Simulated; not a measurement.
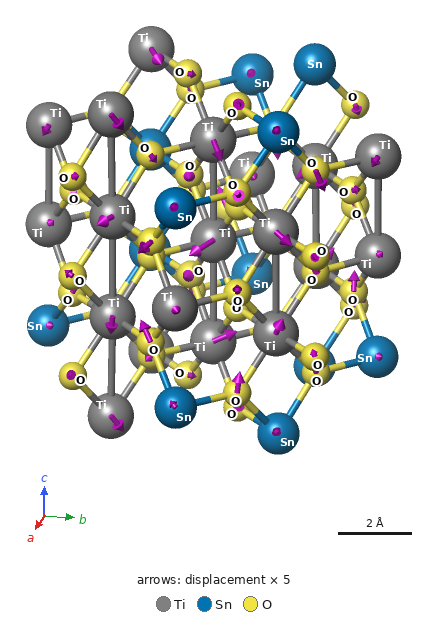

This is a relaxation of crystalline Ti₁₇Sn₇O₄₈ (a generated structure, set up in P1). The starting structure is drawn; purple arrows show the displacements (the part carried along by the change of the cell is left out), magnified 5 times.

Style: ball-and-stick. Shown: the atoms within 5.8 Å of the atom that moves most (axes of the cell of the calculation), from a free direction.

The calculation used an electronic-structure code, DFT, PBEsol, PAW, plane waves. Settings: plane-wave cutoff 420 eV; k-point mesh 1 × 1 × 1; mesh shifted by (0.25, 0.25, 0.25); no spin polarisation; cell relaxed at fixed alpha, beta, gamma; force threshold 0.03 eV/Å; at most 80 steps.

Q: Describe the change and its energy.

A: A Ti atom moves most relative to the cell: 0.20 Å along [3 −2 −1]. By element the largest moves are Ti 0.20 Å, O 0.15 Å, Sn 0.06 Å. Cell: a 9.293 → 9.322 Å (+0.3 %), b 9.293 → 9.307 Å (+0.1 %), c 9.071 → 9.079 Å (+0.1 %). Volume +0.6 %. Some distances before and after: O–Ti 2.007 → 2.223 Å, O–Ti 2.033 → 1.838 Å, Ti–Ti 2.997 → 3.174 Å, O–Ti 1.982 → 2.152 Å. Among the angles between lasting bonds that change: Ti–O–Ti 130.3° → 141.9°, O–Ti–O 100.3° → 90.9°, Ti–O–Sn 131.7° → 122.5°. The space group stays P1 (No. 1). Over 10 geometry steps the energy falls by 3.533 eV per cell of the calculation. Largest force component: 2.7 eV/Å at the start, 0.0048 eV/Å at the end. Pressure: 1.33 GPa at the start and 0.00 GPa at the end.

Time and hardware: the run behind this (72 atoms in its input) took 2.5 min of wall time on 7 threads of Arm Neoverse V2. The host was shared, so the time is rough. The program was a development build.
